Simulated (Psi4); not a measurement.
# MP2/cc-pVTZ run of [CHO2]− (formate(1-))

Aim: the energy change on altering one bond length of [CHO2]− (formate(1-)) at MP2/cc-pVTZ, from 2 runs. 

The calculation is run with Psi4 1.11.

2 further runs of the same task are left out: 2 set aside as unsound or not needed.

## (1) The structure to begin with

The species is [CHO2]− (4 atoms), meant as a singlet with charge -1. SMILES: `O=C[O-]`. Geometry: relaxed at PBE0-D4/def2-TZVPD.

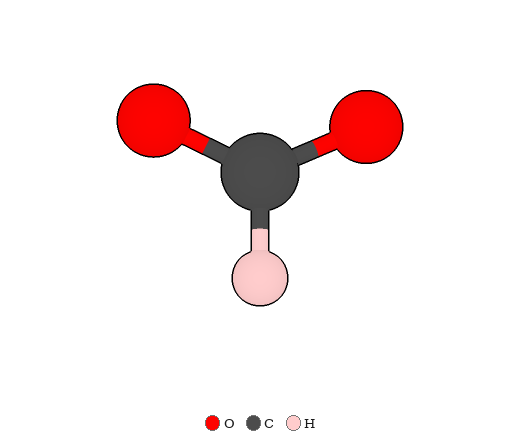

The structure, seen from a chosen angle (oxygen red, carbon dark grey, hydrogen pink).

## (2) A single-point energy at MP2/cc-pVTZ

The input, cho2.inp:

```
memory 2.2 GB

molecule molecule1 {
  -1 1
  O     -1.183780     0.021190     0.418310
  C     -0.008510    -0.020630     0.007780
  O      0.790720    -0.973690    -0.058790
  H      0.401570     0.973130    -0.367300
  symmetry c1
  no_reorient
  no_com
}

set {
  puream true
  e_convergence 1e-09
  d_convergence 1e-08
  scf_type pk
  num_frozen_docc 3
  mp2_type conv
}

e, wfn = energy('mp2/cc-pVTZ', return_wfn=True)
```

Started as:

```bash
$ psi4 -n 1 cho2.inp cho2.out
```

cho2.out:

```text
[...]
  Running in c1 symmetry.
[...]
  Nuclear repulsion =   62.760027848885883
[...]
  Multiplicity = 1
[...]
  Nalpha       = 12
  Nbeta        = 12
[...]
    Number of basis functions: 104
[...]
   @RHF iter   1:  -188.12561249230748   -8.83726e-01   5.88400e-03 DIIS/ADIIS
[...]
   @RHF iter  12:  -188.26374207057304   -5.40012e-13   1.52196e-09 DIIS
[...]
    Orbital Energies [Eh]
    ---------------------
    Doubly Occupied:
       1A    -20.266610     2A    -20.266575     3A    -11.108002
       4A     -1.145944     5A     -1.049260     6A     -0.539374
       7A     -0.417493     8A     -0.375602     9A     -0.332550
      10A     -0.195644    11A     -0.174303    12A     -0.174072
[...]
  @RHF Final Energy:  -188.26374207057304
   => Energetics <=
    Nuclear Repulsion Energy =             62.7600278488858834
    One-Electron Energy =                -389.9566851118549948
    Two-Electron Energy =                 138.9329151923960524
    Total Energy =                       -188.2637420705730449
[...]
 Multipole Moments:
 ------------------------------------------------------------------------------------
     Multipole            Electronic (a.u.)      Nuclear  (a.u.)        Total (a.u.)
 ------------------------------------------------------------------------------------
 L = 1.  Multiply by 2.5417464519 to convert [e a0] to [Debye]
 Dipole X            :          5.7394385           -5.2798381            0.4596004
 Dipole Y            :         13.9083703          -12.7946742            1.1136961
 Dipole Z            :         -5.2496444            4.8292707           -0.4203737
 Magnitude           :                                                    1.2760351
[...]
	SCS-MP2 Total Energy (a.u.)        :  -188.88278847072482
	SOS-MP2 Total Energy (a.u.)        :  -188.82705856773660
	SCSN-MP2 Total Energy (a.u.)       :  -188.55799595835074
[...]
	SOS-PI-MP2 Total Energy (a.u.)     :  -188.92094465059719
[...]
	MP2 Total Energy (a.u.)            :  -188.90036219384061
[...]
```

Wall time 5.1 s (1 thread of Intel Xeon 6975P-C (Granite Rapids), shared host); peak memory 0.66 GiB.

## (3) The distorted shape

The input, job.py:

```python
import psi4

psi4.set_memory('2200 MB')
psi4.set_num_threads(1)
psi4.set_output_file('output.dat', False)

mol = psi4.geometry("""
-1 1
O     -1.360117     0.027465     0.479906
C     -0.008510    -0.020630     0.007780
O      0.790720    -0.973690    -0.058790
H      0.401570     0.973130    -0.367300
units angstrom
symmetry c1
no_reorient
no_com
""")

psi4.set_options({
    'basis': 'cc-pVTZ',
    'puream': True,
    'e_convergence': 1e-09,
    'd_convergence': 1e-08,
    'scf_type': 'pk',
    'num_frozen_docc': 3,
    'mp2_type': 'conv',
})

energy_value, wavefunction = psi4.energy('mp2', molecule=mol, return_wfn=True)
print(f'total energy {energy_value:.8f} hartree = {energy_value * 27.211386:.5f} eV')
for k, v in sorted(psi4.core.scalar_variables().items()):
    print(f'{k:45s} {v:18.10f}')
```

Started as:

```bash
$ python job.py
```

output.dat:

```text
[...]
  Running in c1 symmetry.
[...]
  Nuclear repulsion =   58.889904980791300
[...]
  Multiplicity = 1
[...]
  Nalpha       = 12
  Nbeta        = 12
[...]
    Number of basis functions: 104
[...]
   @RHF iter   1:  -188.06718663349619   -1.16812e+00   6.16934e-03 DIIS/ADIIS
[...]
   @RHF iter  13:  -188.22459445854236   -6.30962e-12   6.22543e-09 DIIS
[...]
    Orbital Energies [Eh]
    ---------------------
    Doubly Occupied:
       1A    -20.304623     2A    -20.260164     3A    -11.139019
       4A     -1.137843     5A     -0.983740     6A     -0.559899
       7A     -0.413678     8A     -0.353521     9A     -0.315327
      10A     -0.194276    11A     -0.174185    12A     -0.163998
[...]
  @RHF Final Energy:  -188.22459445854236
   => Energetics <=
    Nuclear Repulsion Energy =             58.8899049807913002
    One-Electron Energy =                -382.2284504859242702
    Two-Electron Energy =                 135.1139510465906142
    Total Energy =                       -188.2245944585423558
[...]
 Multipole Moments:
 ------------------------------------------------------------------------------------
     Multipole            Electronic (a.u.)      Nuclear  (a.u.)        Total (a.u.)
 ------------------------------------------------------------------------------------
 L = 1.  Multiply by 2.5417464519 to convert [e a0] to [Debye]
 Dipole X            :          8.9934337           -7.9456672            1.0477665
 Dipole Y            :         13.7436390          -12.6998099            1.0438291
 Dipole Z            :         -6.3750374            5.7604673           -0.6145702
 Magnitude           :                                                    1.6015899
[...]
	SCS-MP2 Total Energy (a.u.)        :  -188.85653895334826
	SOS-MP2 Total Energy (a.u.)        :  -188.84776622691805
	SCSN-MP2 Total Energy (a.u.)       :  -188.52401806463422
[...]
	SOS-PI-MP2 Total Energy (a.u.)     :  -188.89570251679311
[...]
	MP2 Total Energy (a.u.)            :  -188.87408440620874
[...]
```

Standard output:

```text
total energy -188.87408441 hartree = -5139.52562 eV
CURRENT CORRELATION ENERGY                         -0.6494899477
CURRENT ENERGY                                   -188.8740844062
CURRENT REFERENCE ENERGY                         -188.2245944585
DD SOLVATION ENERGY                                 0.0000000000
HF KINETIC ENERGY                                 187.6481659024
HF POTENTIAL ENERGY                              -375.8727603609
HF TOTAL ENERGY                                  -188.2245944585
HF VIRIAL RATIO                                     2.0030718582
MP2 CORRELATION ENERGY                             -0.6494899477
MP2 DOUBLES ENERGY                                 -0.6494899477
MP2 OPPOSITE-SPIN CORRELATION ENERGY               -0.4793628988
MP2 SAME-SPIN CORRELATION ENERGY                   -0.1701270489
MP2 SINGLES ENERGY                                  0.0000000000
MP2 TOTAL ENERGY                                 -188.8740844062
NUCLEAR REPULSION ENERGY                           58.8899049808
ONE-ELECTRON ENERGY                              -382.2284504859
PCM POLARIZATION ENERGY                             0.0000000000
PE ENERGY                                           0.0000000000
SCF ITERATION ENERGY                             -188.2245944585
SCF ITERATIONS                                     13.0000000000
SCF TOTAL ENERGY                                 -188.2245944585
SCS(N)-MP2 CORRELATION ENERGY                      -0.2994236061
SCS(N)-MP2 TOTAL ENERGY                          -188.5240180646
SCS-MP2 CORRELATION ENERGY                         -0.6319444948
SCS-MP2 TOTAL ENERGY                             -188.8565389533
SCS-MP2-VDW CORRELATION ENERGY                     -0.6986480349
SCS-MP2-VDW TOTAL ENERGY                         -188.9232424934
SOS-MP2 CORRELATION ENERGY                         -0.6231717684
SOS-MP2 TOTAL ENERGY                             -188.8477662269
SOS-PI-MP2 CORRELATION ENERGY                      -0.6711080583
SOS-PI-MP2 TOTAL ENERGY                          -188.8957025168
TWO-ELECTRON ENERGY                               135.1139510466
```

Wall time 5.4 s (1 thread of Intel Xeon 6975P-C (Granite Rapids), shared host); peak memory 0.68 GiB.

## (4) Results

At MP2/cc-pVTZ, 3 core orbitals frozen:

```
                                                              quantity          value
                                             first shape: total energy  -188.90036 Eh
                      first shape: HOMO energy (Hartree–Fock orbitals)       -4.74 eV
                      first shape: LUMO energy (Hartree–Fock orbitals)        9.91 eV
    first shape: HOMO–LUMO gap (to an unbound level, set by the basis)       14.65 eV
              first shape: correlation energy (3 core orbitals frozen)     -636.6 mEh
                                         distorted shape: total energy  -188.87408 Eh
                  distorted shape: HOMO energy (Hartree–Fock orbitals)       -4.46 eV
                  distorted shape: LUMO energy (Hartree–Fock orbitals)        9.57 eV
distorted shape: HOMO–LUMO gap (to an unbound level, set by the basis)       14.03 eV
          distorted shape: correlation energy (3 core orbitals frozen)     -649.5 mEh
     energy change with the O1–C2 bond stretched from 1.246 to 1.433 Å       0.715 eV
```

What this shows: With the O1–C2 bond stretched from 1.246 to 1.433 Å the energy rises by 0.72 eV (16.5 kcal/mol). The first shape isn't relaxed at this level, so the change isn't measured from a minimum.
